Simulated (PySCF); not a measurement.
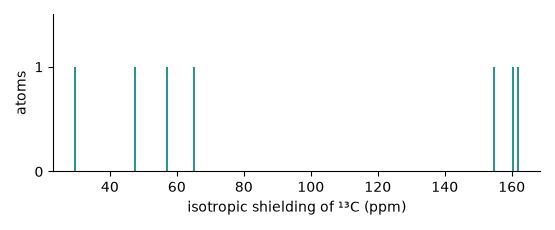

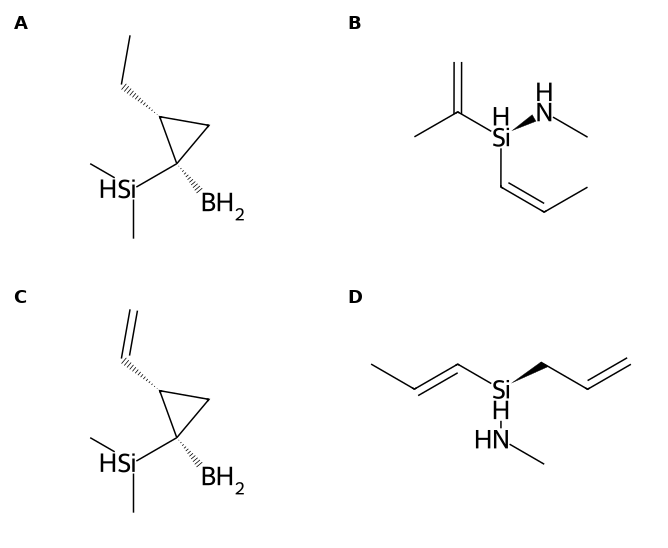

The sticks are computed shieldings of one of the molecules, for one fixed geometry (GFN2-xTB) with near-equal lines merged to their mean. Low shielding means a high chemical shift. Method: GIAO PBE0/pcSseg-1 NMR shielding, non-relativistic, gas phase (PySCF 2.14.0).

Question: Match the spectrum to a structure.

Answer: D, `C=CC[Si@H](/C=C/C)NC`. Its 7 C atoms give lines at 29.7, 47.6, 57.1, 65.2, 154.7, 160.2, 161.9 ppm.

The geometry is semi-empirical. Around B, Si such bond lengths and angles can be off by a tenth of an ångström or more and by several degrees, and values that hang on the shape move with them.

Cost: 4 timed runs behind this (PBE0/pcSseg-1 NMR shielding; inputs of 24 to 26 atoms) took 96 s to 1.9 min of wall time each, on one thread of Arm Neoverse N1. The hosts were shared with other jobs, which can slow a run.
